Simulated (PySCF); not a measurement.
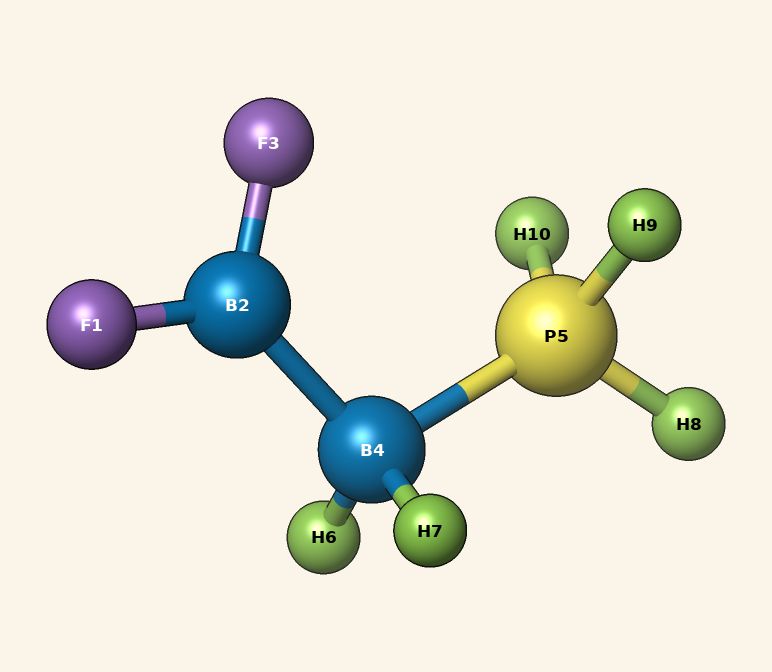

The computed structure is the end point of a GFN2-xTB optimisation. No frequency run is at hand to confirm it as a minimum. Method: B3LYP/pcJ-1 indirect spin-spin coupling, non-relativistic, gas phase (PySCF 2.14.0). Isotopes: 11B, 19F, 1H, 31P.

Give the spin–spin coupling constants of these pairs, with the number of bonds between them: B2/F3, B4/H7, P5/H9, F1/B4, F1/H7, F1/P5, B2/H8.

```tsv
pair	bonds apart	J (Hz)
B2, F3	1	−194.8
B4, H7	1	104.5
P5, H9	1	359.7
F1, B4	2	52.4
F1, H7	3	−2.2
F1, P5	3	45.2
B2, H8	3	18.1
```

Density functionals are unreliable for couplings to fluorine, so those rows may be far off.

The geometry is semi-empirical. Around B, P such bond lengths and angles can be off by a tenth of an ångström or more and by several degrees, and values that hang on the shape move with them.

Time and hardware: the B3LYP/pcJ-1 indirect spin-spin coupling run behind this (10 atoms in its input) took 41 s on one thread of Arm Neoverse N1, with a peak memory of 0.77 GiB. The host was shared with other jobs, which can slow a run.
